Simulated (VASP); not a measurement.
# Bands of InP(110) along high-symmetry lines

InP(110) as a slab 17 Å thick, a = 4.242 Å and b = 5.999 Å in the plane. The plot shows bands calculated in VASP with the PBE functional (a plane-wave cutoff of 320 eV and 6 × 4 × 1 k-points). Dots are the computed points. Zero is the top of the valence band.

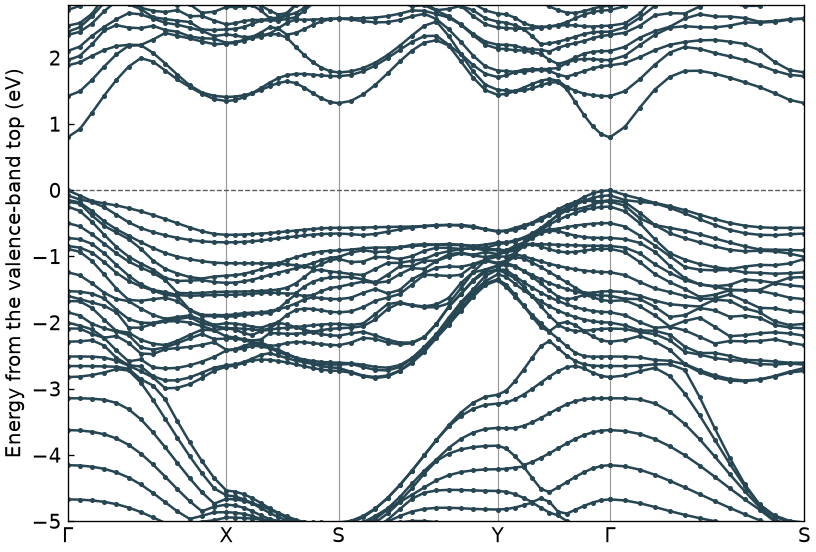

**Where on the path is the highest filled state?** At Γ.

**Where does the lowest empty state lie?** At Γ.

**Is the gap on this path direct, and how large is it?** Direct, 0.80 eV.

Its gap isn't that of the bulk: the slab is thin and has surfaces. Spin–orbit coupling is left out.

Cost of the run (VASP, SCF and bands, PBE, InP, 18 atoms, k-mesh 6×4×1, cutoff 320 eV): 99 s of wall time on 4 MPI ranks of Intel Xeon 6975P-C (Granite Rapids), shared host.
